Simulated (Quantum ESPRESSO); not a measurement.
# Magnetic state of two Co on Sn sites of SnO2, 3.71 Å apart from several starts, part 2 of 2

A self-consistent run ends on one state, which hangs on the start. Several orders of two Co on Sn sites of SnO2, 3.71 Å apart are started in Quantum ESPRESSO and their energies compared.

Quantum ESPRESSO 7.5; PBE; plane waves with GBRV 1.5 PBE potentials, no spin-orbit coupling.

So far, absolute magnetization (μB): step 2 (start 1: ferro ++) 3.02.

**3. Run 2, typed as antiferro +−**

The input, pw.in:

```
&CONTROL
  calculation = 'scf'
  prefix = 'pwscf'
  outdir = './tmp'
  pseudo_dir = './pseudo'
  disk_io = 'nowf'
/
&SYSTEM
  ibrav = 0
  celldm(1) = 8
  nat = 18
  ntyp = 4
  ecutwfc = 40
  ecutrho = 280
  nbnd = 103
  occupations = 'smearing'
  smearing = 'fd'
  degauss = 0.00367493
  nspin = 2
  starting_magnetization(1) = 0.1588
  starting_magnetization(2) = -0.1588
  starting_magnetization(3) = 0
  starting_magnetization(4) = 0
/
&ELECTRONS
  conv_thr = 3.6d-08
  electron_maxstep = 150
  mixing_beta = 0.3
/
ATOMIC_SPECIES
Co1    58.9332 co_pbe_v1.2.uspp.F.UPF
Co2    58.9332 co_pbe_v1.2.uspp.F.UPF
O      15.9990 o_pbe_v1.2.uspp.F.UPF
Sn    118.7100 sn_pbe_v1.4.uspp.F.UPF
CELL_PARAMETERS alat
   1.1189540815440    0.0000000000000    0.0000000000000
   0.0000000000000    1.1189540815440    0.0000000000000
   0.0000000000000    0.0000000000000    2.2577502873966
ATOMIC_POSITIONS crystal
Co1     0.0000000000    0.0000000000    0.0000000000
Co2     0.5000000000    0.5000000000    0.1666666700
O       0.3070000000    0.3070000000    0.0000000000
O       0.6930000000    0.6930000000    0.0000000000
O       0.8070000000    0.1930000000    0.1666666700
O       0.1930000000    0.8070000000    0.1666666700
Sn      0.0000000000    0.0000000000    0.3333333300
Sn      0.5000000000    0.5000000000    0.5000000000
O       0.3070000000    0.3070000000    0.3333333300
O       0.6930000000    0.6930000000    0.3333333300
O       0.8070000000    0.1930000000    0.5000000000
O       0.1930000000    0.8070000000    0.5000000000
Sn      0.0000000000    0.0000000000    0.6666666700
Sn      0.5000000000    0.5000000000    0.8333333300
O       0.3070000000    0.3070000000    0.6666666700
O       0.6930000000    0.6930000000    0.6666666700
O       0.8070000000    0.1930000000    0.8333333300
O       0.1930000000    0.8070000000    0.8333333300
K_POINTS automatic
5 5 3 0 0 0
```

Launch:

```sh
OMP_NUM_THREADS=1 mpirun -n 4 pw.x -nk 4 -in pw.in > pw.out
```

The program printed:

```text
[banner, memory and clock lines left out]
Program PWSCF v.7.5 starts

     Message from routine setup:
     using ibrav=0 with symmetry is DISCOURAGED, use correct ibrav instead

     bravais-lattice index     =            0
     lattice parameter (alat)  =       8.0000  a.u.
     unit-cell volume          =    1447.3394 (a.u.)^3
     number of atoms/cell      =           18
     number of atomic types    =            4
     number of electrons       =       162.00
     number of Kohn-Sham states=          103
     kinetic-energy cutoff     =      40.0000  Ry
     charge density cutoff     =     280.0000  Ry
     scf convergence threshold =      3.6E-08
     mixing beta               =       0.3000
     number of iterations used =            8  plain     mixing
     Exchange-correlation=  SLA  PW   PBX  PBC
                           (   1   4   3   4   0   0   0)

     celldm(1)=   8.000000  celldm(2)=   0.000000  celldm(3)=   0.000000
     celldm(4)=   0.000000  celldm(5)=   0.000000  celldm(6)=   0.000000

     crystal axes: (cart. coord. in units of alat)
               a(1) = (   1.118954   0.000000   0.000000 )
               a(2) = (   0.000000   1.118954   0.000000 )
               a(3) = (   0.000000   0.000000   2.257750 )

     reciprocal axes: (cart. coord. in units 2 pi/alat)
               b(1) = (  0.893692  0.000000  0.000000 )
               b(2) = (  0.000000  0.893692  0.000000 )
               b(3) = (  0.000000  0.000000  0.442919 )

     PseudoPot. # 1 for Co read from file:
     co_pbe_v1.2.uspp.F.UPF
     Pseudo is Ultrasoft + core correction, Zval = 17.0

     PseudoPot. # 2 for Co read from file:
     co_pbe_v1.2.uspp.F.UPF
     Pseudo is Ultrasoft + core correction, Zval = 17.0

     PseudoPot. # 3 for O  read from file:
     o_pbe_v1.2.uspp.F.UPF
     Pseudo is Ultrasoft + core correction, Zval =  6.0

     PseudoPot. # 4 for Sn read from file:
     sn_pbe_v1.4.uspp.F.UPF
     Pseudo is Ultrasoft + core correction, Zval = 14.0

     atomic species   valence    mass     pseudopotential
     Co1              17.00    58.93320     Co( 1.00)
     Co2              17.00    58.93320     Co( 1.00)
     O                 6.00    15.99900     O ( 1.00)
     Sn               14.00   118.71000     Sn( 1.00)

     Starting magnetic structure
     atomic species   magnetization
     Co1             0.159
     Co2            -0.159
     O               0.000
     Sn              0.000

      4 Sym. Ops. (no inversion) found

   Cartesian axes

     site n.     atom                  positions (alat units)
         1        Co1    tau(   1) = (   0.0000000   0.0000000   0.0000000  )
         2        Co2    tau(   2) = (   0.5594770   0.5594770   0.3762917  )
         3        O      tau(   3) = (   0.3435189   0.3435189   0.0000000  )
         4        O      tau(   4) = (   0.7754352   0.7754352   0.0000000  )
         5        O      tau(   5) = (   0.9029959   0.2159581   0.3762917  )
         6        O      tau(   6) = (   0.2159581   0.9029959   0.3762917  )
         7        Sn     tau(   7) = (   0.0000000   0.0000000   0.7525834  )
         8        Sn     tau(   8) = (   0.5594770   0.5594770   1.1288751  )
         9        O      tau(   9) = (   0.3435189   0.3435189   0.7525834  )
        10        O      tau(  10) = (   0.7754352   0.7754352   0.7525834  )
        11        O      tau(  11) = (   0.9029959   0.2159581   1.1288751  )
        12        O      tau(  12) = (   0.2159581   0.9029959   1.1288751  )
        13        Sn     tau(  13) = (   0.0000000   0.0000000   1.5051669  )
        14        Sn     tau(  14) = (   0.5594770   0.5594770   1.8814586  )
        15        O      tau(  15) = (   0.3435189   0.3435189   1.5051669  )
        16        O      tau(  16) = (   0.7754352   0.7754352   1.5051669  )
        17        O      tau(  17) = (   0.9029959   0.2159581   1.8814586  )
        18        O      tau(  18) = (   0.2159581   0.9029959   1.8814586  )

     number of k points=    18  Fermi-Dirac smearing, width (Ry)=  0.0037
                       cart. coord. in units 2pi/alat
        k(    1) = (   0.0000000   0.0000000   0.0000000), wk =   0.0133333
        k(    2) = (   0.0000000   0.0000000   0.1476396), wk =   0.0266667
        k(    3) = (   0.0000000   0.1787383   0.0000000), wk =   0.0533333
        k(    4) = (   0.0000000   0.1787383   0.1476396), wk =   0.1066667
        k(    5) = (   0.0000000   0.3574767   0.0000000), wk =   0.0533333
        [... 13 further k-points ...]

     Dense  grid:   114485 G-vectors     FFT dimensions: (  48,  48, 100)

     Smooth grid:    49409 G-vectors     FFT dimensions: (  40,  40,  75)

     Check: negative core charge=   -0.000011
     Generating pointlists ...
     new r_m :   0.1999 (alat units)  1.5993 (a.u.) for type    1
     new r_m :   0.1999 (alat units)  1.5993 (a.u.) for type    2
     new r_m :   0.1999 (alat units)  1.5993 (a.u.) for type    3
     new r_m :   0.1999 (alat units)  1.5993 (a.u.) for type    4

     Initial potential from superposition of free atoms

     starting charge     155.9998, renormalised to     162.0000
     Starting wfcs are  110 randomized atomic wfcs

     Self-consistent Calculation

     iteration #  1     ecut=    40.00 Ry     beta= 0.30
     Davidson diagonalization with overlap
     ethr =  1.00E-02,  avg # of iterations =  3.1

     total energy              =   -1600.18022312 Ry
     estimated scf accuracy    <      54.53129173 Ry

     total magnetization       =     0.00 Bohr mag/cell
     absolute magnetization    =     3.94 Bohr mag/cell

     iteration #  2     ecut=    40.00 Ry     beta= 0.30
     Davidson diagonalization with overlap
     ethr =  1.00E-02,  avg # of iterations =  3.0

     total energy              =   -1608.51223674 Ry
     estimated scf accuracy    <     205.71265815 Ry

     total magnetization       =    -0.00 Bohr mag/cell
     absolute magnetization    =     0.69 Bohr mag/cell

     [... further iterations left out ...]

     iteration # 32     ecut=    40.00 Ry     beta= 0.30
     Davidson diagonalization with overlap
     ethr =  2.36E-11,  avg # of iterations =  2.0

     total energy              =   -1621.35291923 Ry
     estimated scf accuracy    <       0.00000005 Ry

     total magnetization       =     0.00 Bohr mag/cell
     absolute magnetization    =     2.43 Bohr mag/cell

     iteration # 33     ecut=    40.00 Ry     beta= 0.30
     Davidson diagonalization with overlap
     ethr =  2.36E-11,  avg # of iterations =  2.0

     Magnetic moment per site  (integrated on atomic sphere of radius R)
     atom   1 (R=0.200)  charge= 14.3055  magn=  0.8180
     atom   2 (R=0.200)  charge= 14.3042  magn= -0.8175
     atom   3 (R=0.200)  charge=  5.4709  magn=  0.1037
     atom   4 (R=0.200)  charge=  5.4709  magn=  0.1037
     atom   5 (R=0.200)  charge=  5.4714  magn= -0.1037
     atom   6 (R=0.200)  charge=  5.4714  magn= -0.1037
     atom   7 (R=0.200)  charge=  9.6762  magn=  0.0007
     atom   8 (R=0.200)  charge=  9.6789  magn=  0.0003
     atom   9 (R=0.200)  charge=  5.5895  magn= -0.0090
     atom  10 (R=0.200)  charge=  5.5895  magn= -0.0090
     atom  11 (R=0.200)  charge=  5.6840  magn= -0.0005
     atom  12 (R=0.200)  charge=  5.6840  magn= -0.0005
     atom  13 (R=0.200)  charge=  9.6773  magn= -0.0003
     atom  14 (R=0.200)  charge=  9.6762  magn= -0.0007
     atom  15 (R=0.200)  charge=  5.6845  magn=  0.0005
     atom  16 (R=0.200)  charge=  5.6845  magn=  0.0005
     atom  17 (R=0.200)  charge=  5.5894  magn=  0.0090
     atom  18 (R=0.200)  charge=  5.5894  magn=  0.0090

     End of self-consistent calculation

     [... lines left out ...]
     the Fermi energy is     8.4389 ev

!    total energy              =   -1621.35291924 Ry
     estimated scf accuracy    <       0.00000001 Ry
     smearing contrib. (-TS)   =      -0.00301706 Ry
     internal energy E=F+TS    =   -1621.34990218 Ry

     The total energy is F=E-TS. E is the sum of the following terms:
     one-electron contribution =    -777.48937984 Ry
     hartree contribution      =     493.67741525 Ry
     xc contribution           =    -324.98264178 Ry
     ewald contribution        =   -1012.55529581 Ry

     total magnetization       =     0.00 Bohr mag/cell
     absolute magnetization    =     2.43 Bohr mag/cell

     convergence has been achieved in  33 iterations
```

Wall time 7.3 min (4 MPI ranks of Arm Neoverse V2, shared host); peak memory 1.3 GiB.

Spin moment in the atom's sphere by atom:

```csv
atom,spin moment in the atom's sphere (μB)
Co1,0.818
Co2,-0.818
O3,0.104
O4,0.104
O5,-0.104
O6,-0.104
Sn7,0.001
Sn8,0.000
O9,-0.009
O10,-0.009
O11,-0.001
O12,-0.001
Sn13,0.000
Sn14,-0.001
O15,0.001
O16,0.001
O17,0.009
O18,0.009
```

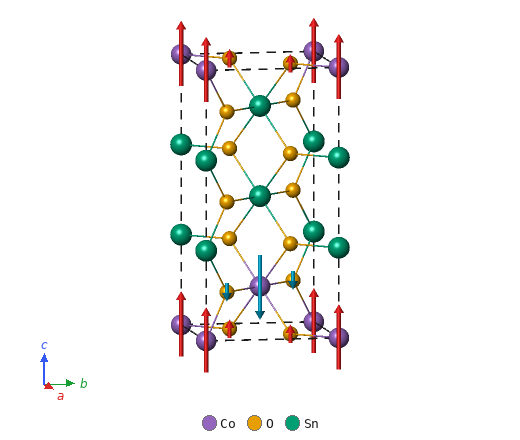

Spin moment in the atom's sphere as arrows, the longest 0.818 μB. Up and down stand for the sign. Arrows give size and sign along the axis of quantisation, drawn up and down the page. Each arrow also spans its atom, so small moments look longer than they are. The two directions have two colours. Some periodic images of atoms are drawn too.

This step gave:

```
smearing term TS       : 0.04105 eV
magnetization          : 0 μB
absolute magnetization : 2.427 μB
final state            : antiferromagnetic
```

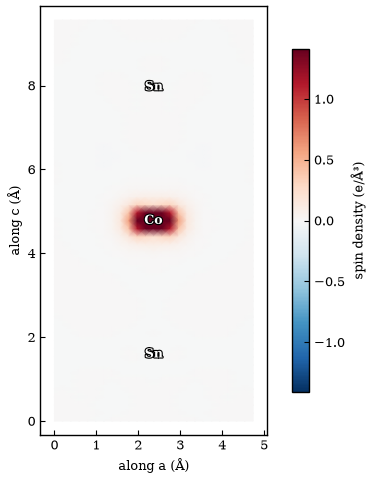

Spin density in the ac plane at fractional y = 0.000, with atoms of Co and Sn within 0.2 Å of it. The map starts off the cell's origin, so that atoms lie inside it.

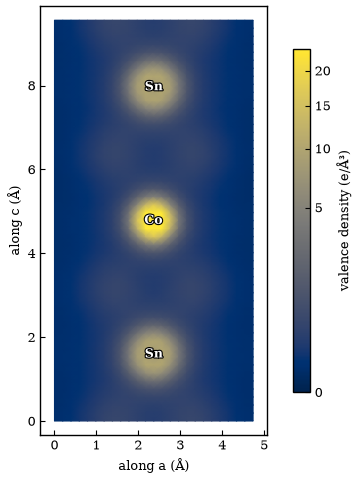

Valence density in the ac plane at fractional y = 0.000, with atoms of Co and Sn within 0.2 Å of it. It is the smooth field of the valence electrons, not physical close to the nuclei. The map starts off the cell's origin, so that atoms lie inside it. The colour scale is stretched toward low values.

**4. The states side by side**

An order is kept where moments of 0.15 μB or more survive with the typed signs; meshes match where a doubled cell samples the same k points as the first cell.

Orders:

```csv
start,final state,typed order kept,energy over the lowest (meV a seeded atom),largest site moment (μB),net moment (μB a cell of the first run),mesh matched,CPU time (s)
ferro ++,ferromagnetic,yes,0,0.9769,2.617,yes,1099
antiferro +-,antiferromagnetic,yes,65.83,0.818,0,yes,1758
```

**5. Outcome**

```
lowest state found      : ferromagnetic (from ferro ++)
largest site moment     : 0.977 μB
next state with moments : antiferromagnetic, 65.8 meV a seeded atom higher
```

In words: Only these 2 starts were compared; other wavevectors, canted and longer-period orders were not. No Hubbard term acts here. In such compounds local and semilocal functionals without one often delocalise the d electrons, and can shrink or lose moments and miss the size, sign and order of the couplings. The smearing term is large for its width, so states at the Fermi level are partly filled: at this level the cell is a metal or has a gap of a few widths at most. The cell was built by rule and the atoms were not relaxed, which can move these energies.

[Logs and program files are shortened in this print: banners, set-up blocks, solver, clock and traceback lines can be left out without a mark of their own.]

[Logs are printed without paths, hosts, clocks, repeated set-up lines and the standing remarks that a program may print on its own settings, such as how far it seeks lower states.]

[Hosts, paths, dates, database ids (printed as entryN), source tags and the programs' standing remarks are cut or masked in the printed files.]

[Where a cell is said to come from a database of computed structures, the database is the Materials Project.]
